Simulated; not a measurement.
## Geometry relaxation of CH₆AlF

- system: CH₆AlF
- method: RKS PBE/def2-SVP

The input holds or restrains some coordinates. It belongs to a series of runs on one base structure; here: pulled along the bonds that form and break, towards end B. Figures and captions count atoms from 1; the log counts them from 0 in places.

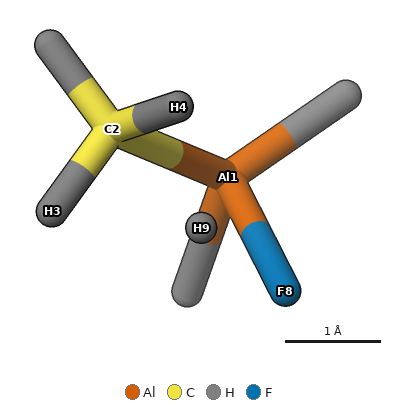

Figure 1. The input geometry (stick view, seen at a tilt; atoms are numbered from 1 in the order of the input). Sticks mark near contacts. Bond lengths as drawn: Al–C 2.32 Å, Al–F 1.99 Å, Al–H 1.56 Å and C–H 1.11 Å.

Key numbers:

- outcome: converged under the restraints of the input
- total energy: −10436.7672 eV
- mean-field energy: −10436.7672 eV
- largest force (length of the vector) at the end, held atoms and coordinates included: 0.239 eV/Å
- hardware: 2 threads of Arm Neoverse V1, 24 GiB of memory available, shared host
- wall time: 11 s (CPU time 20 s)
- peak memory: 0.13 GiB

Input file:
```yaml
crystal:
  periodic: [false, false, false]
  atoms:
    - { symbol: Al, position_ang: [0.0, 0.0, 0.0] }
    - { symbol: C, position_ang: [0.0, 0.0, 2.32] }
    - { symbol: H, position_ang: [-0.9996, -0.3092, 2.6905] }
    - { symbol: H, position_ang: [0.7676, -0.7111, 2.6905] }
    - { symbol: H, position_ang: [0.232, 1.0203, 2.6905] }
    - { symbol: H, position_ang: [1.351, 0.0, -0.78] }
    - { symbol: H, position_ang: [-1.351, 0.0, -0.78] }
    - { symbol: F, position_ang: [-0.2549, -1.8712, 0.6275] }
    - { symbol: H, position_ang: [-0.1755, -1.2885, 1.7562] }
basis:
  gaussian: { orbitals: def2-SVP }
hamiltonian:
  xc: pbe
relax:
  f_tol: 0.15
  max_steps: 25
  restrain:
    - { distance: [0, 7], at: 1.69, k: 30.0 }
    - { distance: [8, 1], at: 1.11, k: 30.0 }
    - { distance: [0, 1], at: 3.17, k: 30.0 }
    - { distance: [8, 7], at: 2.12, k: 30.0 }
```

Launched with:
```bash
dft run input.yaml --threads 2 --pin off --max-ram 3072MiB --backend cpu --events-out ev --progress --plain --runs-dir out
```

The program's output:
```
The last accepted step is kept in [file] (removed where the run ends without a failure and the disk answers)
Engine: dft, aarch64-unknown-linux-gnu
Functional definition: PBE
  parameter kappa = 0.804
  parameter beta = 0.06672455060314922
  exchange = pbe_x(kappa = kappa, mu = beta*pi^2/3)
  correlation = pbe_c(beta = beta)
847 factors; their error is unknown
mean field evaluation 1: about -10426.6828 eV, gradient 5.6e1 eV
mean field evaluation 2: about -10413.2143 eV, gradient 8.6e1 eV
mean field evaluation 4: about -10434.1083 eV, gradient 7.9e0 eV
mean field evaluation 8: about -10434.2007 eV, gradient 1.3e-1 eV
mean field -10434.20070585 eV, -383.4498033846 hartree, gradient 3.8e-5 eV, S^2 0.000000; 0 other end points of the search recorded, 0 dependent functions left out
the calculation of the forces begins
reference -10434.20074466 eV, -383.4498048110 hartree; 17, 17 occupied and 59, 59 virtual orbitals, 847 factors
relax step   1: F+E_penalty+E_count = -10434.20070585 eV  Δ(F+E_penalty+E_count) = +0.000e0 eV  max|allowed force component| = 2.880e0 eV/Å  E_restraint = 24.37291561 eV  max|allowed force component, restraints' pulls added| = 2.381e1 eV/Å  Δτ_max = 0.0000 Å  (24 SCF iters, accepted)
  distance Al 0 - F 7 = 1.9900 Å
  distance H 8 - C 1 = 1.4174 Å
  distance Al 0 - C 1 = 2.3200 Å
  distance H 8 - F 7 = 1.2727 Å
these checks for a lower state are left out or cut short: starts, cluster_reference, orbital_swaps, neighbouring_geometries, increment
847 factors; their error is unknown
mean field evaluation 16: about -10432.9206 eV, gradient 1.3e1 eV
mean field -10433.65915582 eV, -383.4299017882 hartree, gradient 1.5e-5 eV, S^2 0.000000; 0 other end points of the search recorded, 0 dependent functions left out
the calculation of the forces begins
reference -10433.65919627 eV, -383.4299032745 hartree; 17, 17 occupied and 59, 59 virtual orbitals, 847 factors
relax step   2: F+E_penalty+E_count = -10433.65915582 eV  Δ(F+E_penalty+E_count) = +5.416e-1 eV  max|allowed force component| = 2.947e0 eV/Å  E_restraint = 10.06968432 eV  max|allowed force component, restraints' pulls added| = 1.691e1 eV/Å  Δτ_max = 0.1949 Å  (34 SCF iters, accepted)
  distance Al 0 - F 7 = 1.8988 Å
  distance H 8 - C 1 = 1.2860 Å
  distance Al 0 - C 1 = 2.6378 Å
  distance H 8 - F 7 = 1.5601 Å
these checks for a lower state are left out or cut short: starts, cluster_reference, orbital_swaps, neighbouring_geometries, increment
847 factors; their error is unknown
mean field -10434.04139766 eV, -383.4439489166 hartree, gradient 9.4e-6 eV, S^2 0.000000; 0 other end points of the search recorded, 0 dependent functions left out
the calculation of the forces begins
reference -10434.04143894 eV, -383.4439504338 hartree; 17, 17 occupied and 59, 59 virtual orbitals, 847 factors
relax step   3: F+E_penalty+E_count = -10434.04139766 eV  Δ(F+E_penalty+E_count) = -3.822e-1 eV  max|allowed force component| = 3.261e0 eV/Å  E_restraint = 1.70840670 eV  max|allowed force component, restraints' pulls added| = 6.538e0 eV/Å  Δτ_max = 0.1942 Å  (32 SCF iters, accepted)
  distance Al 0 - F 7 = 1.7667 Å
  distance H 8 - C 1 = 1.1411 Å
  distance Al 0 - C 1 = 2.9177 Å
  distance H 8 - F 7 = 1.9117 Å
these checks for a lower state are left out or cut short: starts, cluster_reference, orbital_swaps, neighbouring_geometries, increment
847 factors; their error is unknown
mean field evaluation 32: about -10435.2944 eV, gradient 9.0e0 eV
mean field -10435.55683215 eV, -383.4996401069 hartree, gradient 1.8e-5 eV, S^2 0.000000; 0 other end points of the search recorded, 0 dependent functions left out
the calculation of the forces begins
reference -10435.55687376 eV, -383.4996416361 hartree; 17, 17 occupied and 59, 59 virtual orbitals, 847 factors
relax step   4: F+E_penalty+E_count = -10435.55683215 eV  Δ(F+E_penalty+E_count) = -1.515e0 eV  max|allowed force component| = 2.464e0 eV/Å  E_restraint = 0.04460278 eV  max|allowed force component, restraints' pulls added| = 1.987e0 eV/Å  Δτ_max = 0.1945 Å  (32 SCF iters, accepted)
  distance Al 0 - F 7 = 1.6862 Å
  distance H 8 - C 1 = 1.1098 Å
  distance Al 0 - C 1 = 3.1285 Å
  distance H 8 - F 7 = 2.0848 Å
these checks for a lower state are left out or cut short: starts, cluster_reference, orbital_swaps, neighbouring_geometries, increment
847 factors; their error is unknown
mean field -10436.51686403 eV, -383.5349206279 hartree, gradient 1.5e-5 eV, S^2 0.000000; 0 other end points of the search recorded, 0 dependent functions left out
the calculation of the forces begins
reference -10436.51690650 eV, -383.5349221886 hartree; 17, 17 occupied and 59, 59 virtual orbitals, 847 factors
relax step   5: F+E_penalty+E_count = -10436.51686403 eV  Δ(F+E_penalty+E_count) = -9.600e-1 eV  max|allowed force component| = 1.456e0 eV/Å  E_restraint = 0.00594759 eV  max|allowed force component, restraints' pulls added| = 1.758e0 eV/Å  Δτ_max = 0.1948 Å  (28 SCF iters, accepted)
  distance Al 0 - F 7 = 1.6883 Å
  distance H 8 - C 1 = 1.1264 Å
  distance Al 0 - C 1 = 3.1744 Å
  distance H 8 - F 7 = 2.1303 Å
these checks for a lower state are left out or cut short: starts, cluster_reference, orbital_swaps, neighbouring_geometries, increment
847 factors; their error is unknown
mean field -10436.71882004 eV, -383.5423423745 hartree, gradient 2.4e-5 eV, S^2 0.000000; 0 other end points of the search recorded, 0 dependent functions left out
the calculation of the forces begins
reference -10436.71886247 eV, -383.5423439336 hartree; 17, 17 occupied and 59, 59 virtual orbitals, 847 factors
relax step   6: F+E_penalty+E_count = -10436.71882004 eV  Δ(F+E_penalty+E_count) = -2.020e-1 eV  max|allowed force component| = 3.088e-1 eV/Å  E_restraint = 0.00814787 eV  max|allowed force component, restraints' pulls added| = 5.848e-1 eV/Å  Δτ_max = 0.1945 Å  (25 SCF iters, accepted)
  distance Al 0 - F 7 = 1.6917 Å
  distance H 8 - C 1 = 1.1089 Å
  distance Al 0 - C 1 = 3.1808 Å
  distance H 8 - F 7 = 2.1405 Å
these checks for a lower state are left out or cut short: starts, cluster_reference, orbital_swaps, neighbouring_geometries, increment
847 factors; their error is unknown
mean field -10436.73068183 eV, -383.5427782870 hartree, gradient 1.5e-5 eV, S^2 0.000000; 0 other end points of the search recorded, 0 dependent functions left out
the calculation of the forces begins
reference -10436.73072453 eV, -383.5427798563 hartree; 17, 17 occupied and 59, 59 virtual orbitals, 847 factors
relax step   7: F+E_penalty+E_count = -10436.73068183 eV  Δ(F+E_penalty+E_count) = -1.186e-2 eV  max|allowed force component| = 3.250e-1 eV/Å  E_restraint = 0.00233288 eV  max|allowed force component, restraints' pulls added| = 5.575e-1 eV/Å  Δτ_max = 0.1271 Å  (26 SCF iters, accepted)
  distance Al 0 - F 7 = 1.6903 Å
  distance H 8 - C 1 = 1.1146 Å
  distance Al 0 - C 1 = 3.1621 Å
  distance H 8 - F 7 = 2.1285 Å
these checks for a lower state are left out or cut short: starts, cluster_reference, orbital_swaps, neighbouring_geometries, increment
847 factors; their error is unknown
mean field evaluation 64: about -10436.7655 eV, gradient 9.0e-5 eV
mean field -10436.76548413 eV, -383.5440572482 hartree, gradient 2.0e-5 eV, S^2 0.000000; 0 other end points of the search recorded, 0 dependent functions left out
the calculation of the forces begins
reference -10436.76552637 eV, -383.5440588004 hartree; 17, 17 occupied and 59, 59 virtual orbitals, 847 factors
relax step   8: F+E_penalty+E_count = -10436.76548413 eV  Δ(F+E_penalty+E_count) = -3.480e-2 eV  max|allowed force component| = 1.981e-1 eV/Å  E_restraint = 0.00245593 eV  max|allowed force component, restraints' pulls added| = 2.133e-1 eV/Å  Δτ_max = 0.1999 Å  (24 SCF iters, accepted)
  distance Al 0 - F 7 = 1.6929 Å
  distance H 8 - C 1 = 1.1129 Å
  distance Al 0 - C 1 = 3.1654 Å
  distance H 8 - F 7 = 2.1312 Å
these checks for a lower state are left out or cut short: starts, cluster_reference, orbital_swaps, neighbouring_geometries, increment
847 factors; their error is unknown
mean field -10436.76718677 eV, -383.5441198191 hartree, gradient 1.2e-5 eV, S^2 0.000000; 0 other end points of the search recorded, 0 dependent functions left out
the calculation of the forces begins
reference -10436.76722900 eV, -383.5441213710 hartree; 17, 17 occupied and 59, 59 virtual orbitals, 847 factors
relax step   9: F+E_penalty+E_count = -10436.76718677 eV  Δ(F+E_penalty+E_count) = -1.703e-3 eV  max|allowed force component| = 1.931e-1 eV/Å  E_restraint = 0.00117618 eV  max|allowed force component, restraints' pulls added| = 3.871e-2 eV/Å  Δτ_max = 0.0347 Å  (25 SCF iters, accepted)
```

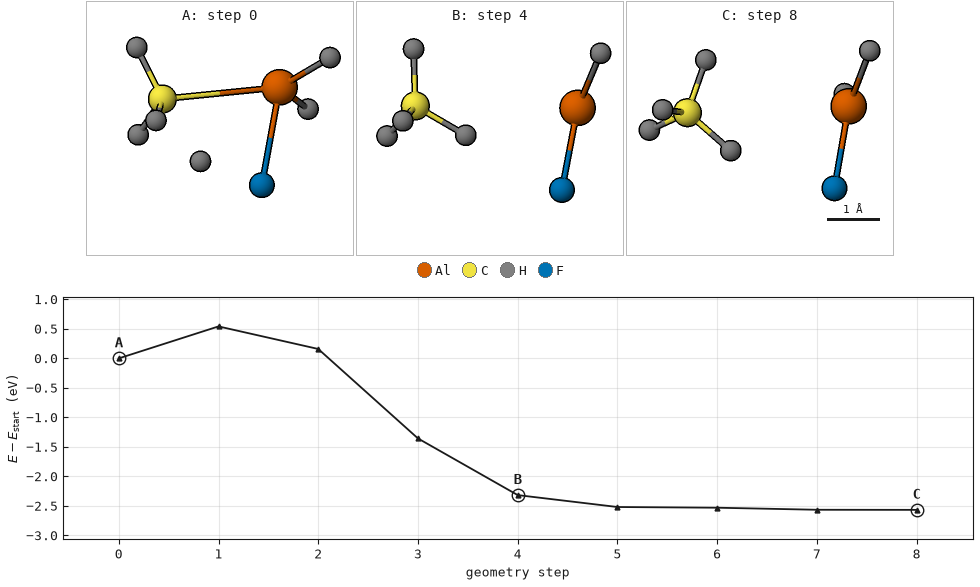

Figure 2. Frames of the restrained relaxation (ball-and-stick view, seen at a tilt) above the curves, on which the letters mark them (the first geometry is step 0 here and step 1 in the log).

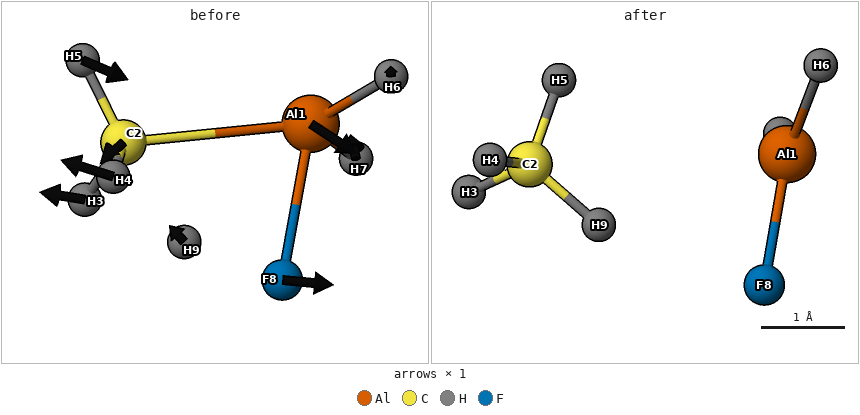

Figure 3. Before (left) and after (right) the restrained relaxation, at one scale (ball-and-stick view, seen at a tilt). The black arrows give the displacements, at true length. Over 8 geometry steps the energy falls by 2.566 eV. Largest force component: 2.9 eV/Å at the start, 0.19 eV/Å at the end. The largest move after the best rigid fit is that of H4, 0.68 Å. By element the largest moves are H 0.68 Å, Al 0.67 Å, F 0.63 Å, C 0.41 Å. Distances before and after: Al1–C2 2.320 → 3.165 Å, C2–H9 1.417 → 1.111 Å, Al1–F8 1.990 → 1.691 Å, Al1–H6 1.560 → 1.592 Å. Among the angles that change: H7–Al1–F8 92.7° → 116.6°, H6–Al1–F8 105.6° → 116.6°, H6–Al1–H7 120.0° → 126.7°. (Atoms are counted from 1 in the order of the input.)

```
  distance Al 0 - F 7 = 1.6907 Å
  distance H 8 - C 1 = 1.1114 Å
  distance Al 0 - C 1 = 3.1650 Å
  distance H 8 - F 7 = 2.1272 Å
847 factors; their error is unknown
mean field -10436.76718677 eV, -383.5441198191 hartree, gradient 1.2e-5 eV, S^2 0.000000; 1 other end points of the search recorded, 0 dependent functions left out
the calculation of the forces begins
reference -10436.76722900 eV, -383.5441213710 hartree; 17, 17 occupied and 59, 59 virtual orbitals, 847 factors
Total energy: -10436.76722900 eV, -383.5441213710 hartree
Atom 0 at    -0.046892    -0.415226    -0.510710 Å, force    -0.000191     0.066292     0.123557 eV/Å
Atom 1 at    -0.045880    -0.244710     2.649731 Å, force     0.013654     0.027317    -0.113689 eV/Å
Atom 2 at    -0.978457    -0.182901     3.239727 Å, force    -0.002500     0.002529     0.000959 eV/Å
Atom 3 at     0.813055    -0.458578     3.312073 Å, force    -0.002275     0.000469     0.005899 eV/Å
Atom 4 at     0.129202     0.735197     2.157161 Å, force    -0.006679    -0.000336    -0.000980 eV/Å
Atom 5 at     1.422999     0.136096    -0.776909 Å, force    -0.014948    -0.007271     0.002565 eV/Å
Atom 6 at    -1.414436     0.358349    -0.771444 Å, force     0.018579    -0.011010     0.002022 eV/Å
Atom 7 at    -0.172446    -2.019864     0.006779 Å, force    -0.010899    -0.140210    -0.193108 eV/Å
Atom 8 at    -0.137544    -1.068063     1.908793 Å, force     0.005259     0.062220     0.172775 eV/Å
Dipole moment:     0.020052     0.243124     0.039315 e Å
```

Trajectory as extended XYZ (Å, eV, eV/Å), 9 frames, from step=1 to step=9:
```
9
Properties=species:S:1:pos:R:3:forces:R:3 step=1 energy=-10434.20071
Al    0.0000    0.0000    0.0000   -0.3662  -1.9860   1.6831
C     0.0000    0.0000    2.3200   -0.3896  -0.1643  -1.4135
H    -0.9996   -0.3092    2.6905   -0.1358   0.3416   0.5052
H     0.7676   -0.7111    2.6905    0.4263   0.2212   0.6961
H     0.2320    1.0203    2.6905    0.0627  -0.2433  -0.0011
H     1.3510    0.0000   -0.7800    0.6106   0.3934  -0.0097
H    -1.3510    0.0000   -0.7800   -0.5678   0.7014  -0.1464
F    -0.2549   -1.8712    0.6275    0.2882   0.6995   1.5665
H    -0.1755   -1.2885    1.7562    0.0717   0.0364  -2.8801
9
Properties=species:S:1:pos:R:3:forces:R:3 step=2 energy=-10433.65916
Al   -0.0116   -0.0979   -0.1681   -0.2844  -2.9471   2.3204
C    -0.0066   -0.0323    2.4689   -0.4675  -0.9237  -2.0810
H    -1.0219   -0.3132    2.7163   -0.8136   0.1014   1.5714
H     0.7881   -0.7242    2.7195    0.9688  -0.2726   1.8825
H     0.2336    1.0217    2.7033    0.0999  -0.2016  -0.5813
H     1.3725    0.0045   -0.7914    1.0598   0.5566  -0.2502
H    -1.3759    0.0098   -0.7958   -1.2462   0.9467  -0.5429
F    -0.2507   -1.8644    0.4859    0.3919   0.8824   0.2244
H    -0.1581   -1.1638    1.8767    0.2914   1.8578  -2.5434
9
Properties=species:S:1:pos:R:3:forces:R:3 step=3 energy=-10434.04140
Al   -0.0232   -0.2327   -0.3034   -0.1172  -2.5259   1.3475
C    -0.0142   -0.0623    2.6093   -0.0932  -0.2646  -1.1336
H    -1.0462   -0.3139    2.7706   -1.0983   0.0547   2.2953
H     0.8124   -0.7342    2.7824    1.1008  -0.3114   2.6915
H     0.2357    1.0205    2.6768   -0.0119  -0.5365  -1.1142
H     1.3988    0.0211   -0.7964    0.9217   0.5979  -0.1463
H    -1.4098    0.0374   -0.8100   -1.2542   1.0820  -0.4781
F    -0.2438   -1.8812    0.2925    0.4003   0.4572  -0.2016
H    -0.1399   -1.0145    1.9933    0.1519   1.4466  -3.2606
9
Properties=species:S:1:pos:R:3:forces:R:3 step=4 energy=-10435.55683
Al   -0.0345   -0.3789   -0.4312   -0.0852  -0.4121   0.1936
C    -0.0171   -0.0783    2.6828   -0.0162  -1.1469  -0.7374
H    -1.0626   -0.3065    2.9363    0.0076   0.3152   1.7740
H     0.8292   -0.7325    2.9685   -0.0108   0.4654   1.9866
H     0.2342    1.0036    2.6095   -0.0897  -0.5618  -0.7175
H     1.4359    0.0596   -0.7924    0.1454   0.2489   0.0256
H    -1.4633    0.1097   -0.8245   -0.2789   0.6044  -0.1385
F    -0.2243   -1.9539    0.1402    0.2008  -0.6104   0.0780
H    -0.1279   -0.8825    1.9261    0.1269   1.0972  -2.4643
9
Properties=species:S:1:pos:R:3:forces:R:3 step=5 energy=-10436.51686
Al   -0.0479   -0.4470   -0.4832   -0.0666  -0.0796  -0.0120
C    -0.0193   -0.1103    2.6731   -0.1369  -1.4562  -0.3322
H    -1.0381   -0.2930    3.0976    0.5826   0.2995   0.4963
H     0.8094   -0.7035    3.1475   -0.5296   0.6236   0.4865
H     0.2265    0.9652    2.5741   -0.0476  -0.2420  -0.2881
H     1.4284    0.0763   -0.7852   -0.0799   0.0646   0.0478
H    -1.4692    0.1632   -0.8315    0.0167   0.2719  -0.0257
F    -0.2047   -2.0390    0.0564    0.1281  -0.3292  -0.0409
H    -0.1154   -0.7716    1.7664    0.1332   0.8475  -0.3317
9
Properties=species:S:1:pos:R:3:forces:R:3 step=6 energy=-10436.71882
Al   -0.0618   -0.4978   -0.5298   -0.0622   0.3088   0.2447
C    -0.0285   -0.1675    2.6336   -0.0196  -0.0856   0.1516
H    -0.9803   -0.2509    3.1909   -0.0475   0.1790  -0.0535
H     0.7650   -0.6243    3.2560    0.1004   0.1630  -0.0503
H     0.2095    0.8915    2.3949   -0.0471  -0.2076   0.0447
H     1.3999    0.1232   -0.7182   -0.0833  -0.1002  -0.0782
H    -1.4486    0.2747   -0.7725    0.1484  -0.1365  -0.0572
F    -0.1631   -2.0937    0.0222   -0.0027  -0.1312  -0.2592
H    -0.1226   -0.8149    1.7382    0.0135   0.0104   0.0574
9
Properties=species:S:1:pos:R:3:forces:R:3 step=7 energy=-10436.73068
Al   -0.0632   -0.4193   -0.4772    0.0646  -0.1238  -0.3250
C    -0.0350   -0.2106    2.6779   -0.0131  -0.0855  -0.1588
H    -0.9940   -0.2320    3.2266    0.0012  -0.0170  -0.0081
H     0.7904   -0.5567    3.3265   -0.0040  -0.0047   0.0066
H     0.1751    0.8216    2.3530    0.0384   0.2000  -0.0347
H     1.3969    0.0952   -0.8421    0.0262   0.0867   0.1467
H    -1.4293    0.2864   -0.8683   -0.0680   0.1016   0.1431
F    -0.1701   -2.0353    0.0070   -0.0240  -0.1369  -0.0408
H    -0.1013   -0.9090    1.8118   -0.0213  -0.0203   0.2709
9
Properties=species:S:1:pos:R:3:forces:R:3 step=8 energy=-10436.76548
Al   -0.0423   -0.4093   -0.5110    0.0010  -0.1228   0.1754
C    -0.0488   -0.2350    2.6496   -0.0430  -0.1512  -0.1216
H    -0.9784   -0.1688    3.2441    0.0144   0.0335   0.0151
H     0.8076   -0.4905    3.2996    0.0080   0.0426   0.0326
H     0.1451    0.7451    2.1707    0.0118   0.0576  -0.0227
H     1.4215    0.1352   -0.7844    0.0531   0.0590  -0.0153
H    -1.4206    0.3329   -0.7575   -0.0534   0.0696  -0.0220
F    -0.1494   -2.0188    0.0028   -0.0113  -0.0989  -0.1981
H    -0.1650   -1.0506    1.9013    0.0194   0.1105   0.1567
9
Properties=species:S:1:pos:R:3:forces:R:3 step=9 energy=-10436.76719
Al   -0.0469   -0.4152   -0.5107   -0.0002   0.0663   0.1236
C    -0.0459   -0.2447    2.6497    0.0137   0.0273  -0.1137
H    -0.9785   -0.1829    3.2397   -0.0025   0.0025   0.0010
H     0.8131   -0.4586    3.3121   -0.0023   0.0005   0.0059
H     0.1292    0.7352    2.1572   -0.0067  -0.0003  -0.0010
H     1.4230    0.1361   -0.7769   -0.0149  -0.0073   0.0026
H    -1.4144    0.3583   -0.7714    0.0186  -0.0110   0.0020
F    -0.1724   -2.0199    0.0068   -0.0109  -0.1402  -0.1931
H    -0.1375   -1.0681    1.9088    0.0053   0.0622   0.1728
```
